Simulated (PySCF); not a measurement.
**C4H7NO2Si (SMILES CO[C@]([SiH3])(C#N)C=O): density, localisation and related maps**

The calculation's input:

```
{"job": {"kind": "nmr", "xc": "PBE0", "basis": "pcSseg-1"}, "charge": 0, "multiplicity": 1}
C      1.879704    -0.928017    -0.063575
O      0.475324    -0.966720     0.082562
C     -0.188973     0.280188    -0.036455
Si    -2.019284    -0.400218    -0.179875
C      0.123962     1.004653    -1.233147
N      0.392321     1.560616    -2.197013
C     -0.107703     1.122643     1.185098
O     -0.504794     2.251464     1.288757
H      2.338103    -0.258093     0.671573
H      2.166927    -0.602937    -1.068652
H      2.225561    -1.946262     0.103619
H     -2.927797     0.740668    -0.198683
H     -2.005316    -1.165370    -1.420368
H     -2.162951    -1.248762     0.997222
H      0.310504     0.564137     2.047025
```

Launched as:

```sh
OMP_NUM_THREADS=1 python probes_run.py task.json out
```

Geometry: GFN2-xTB.

Method: PBE0/pcSseg-1, SCF density, gas phase, non-relativistic in PySCF.

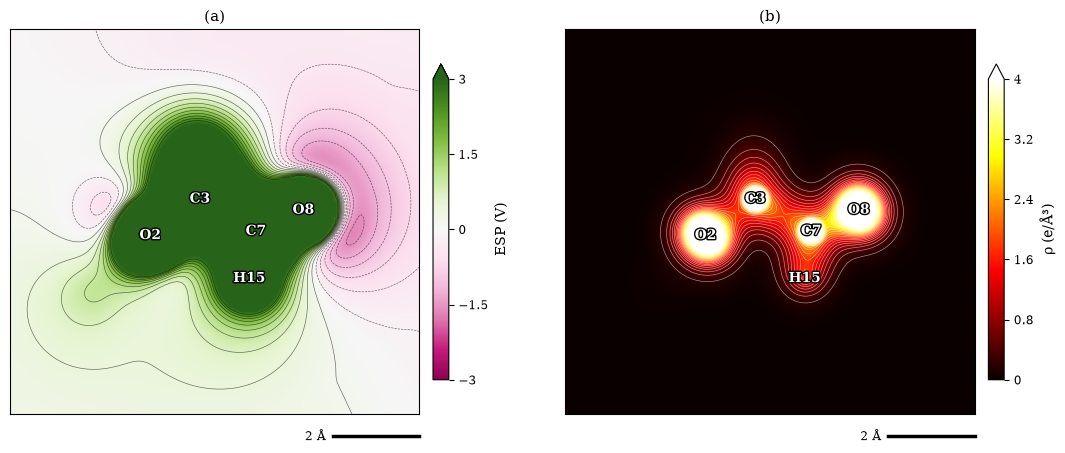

Figure 1. (a) molecular electrostatic potential; (b) total electron density on the plane of atoms O2, C3 and C7.

Interpret the plot.

Answer.
- Atoms in the plane: O, C and H.
- C–O (1.20 Å): ρ at the midpoint is about 3.3 e/Å³.
- C–H (1.11 Å): ρ at the midpoint is about 2 e/Å³.
- C–C (1.49 Å): ρ is about 1.8 e/Å³ halfway.
- In this plane, outside the dense part of the molecule, the potential is most negative (−1.6 V) near O8.

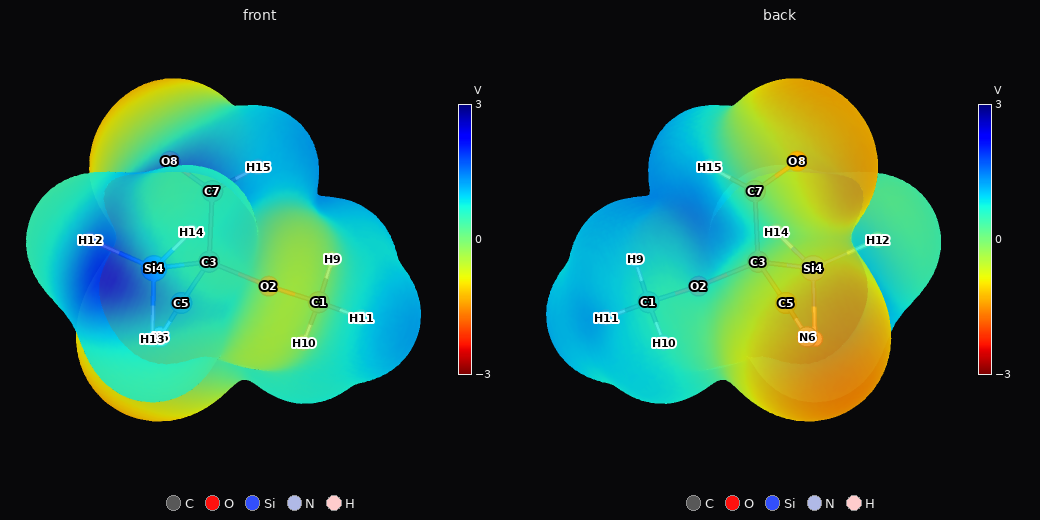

Figure 2. The electrostatic potential painted on the density surface at 0.002 e/bohr³, seen from the front and from behind; red is negative and blue positive.

Describe the electrostatic potential map.

Answer. The most negative region (about −1.7 V) lies over N6, the most positive (about +2.0 V) over Si4. N6 is a likely acceptor of a hydrogen bond.

How polar is the molecule by this calculation?

Answer. Its dipole moment is 4.18 D.

The PBE0/pcSseg-1 NMR shielding run behind this (15 atoms in its input) took 32 s on one thread of Arm Neoverse V1, with a peak memory of 0.81 GiB. The host was shared with other jobs.
